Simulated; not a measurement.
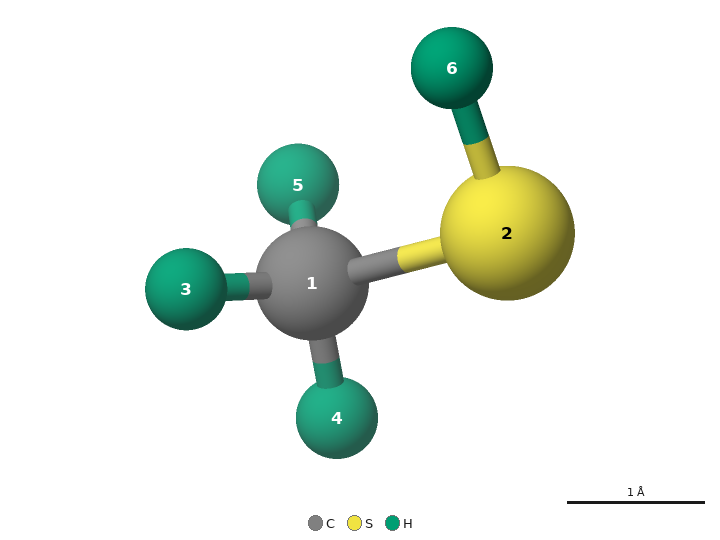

Orthographic view with a scale bar. Computed geometry: PBE0-D4/def2-TZVP optimisation. No frequency run is at hand to confirm it as a minimum.

Write Cartesian coordinates in Å in the frame of the picture: x to the right, y up, z towards the viewer, origin at the mean of the atomic positions.

```xyz
6
CH4S
C   -0.27  -0.27  -0.31
S    1.16   0.09   0.73
H   -1.19  -0.32   0.28
H   -0.09  -1.26  -0.74
H   -0.37   0.45  -1.12
H    0.75   1.30   1.16
```

The PBE0-D4/def2-TZVP relaxation behind this took 19 s of wall time on one NVIDIA H100 GPU, with 4 threads (processor not recorded). Shared GPU; development build.
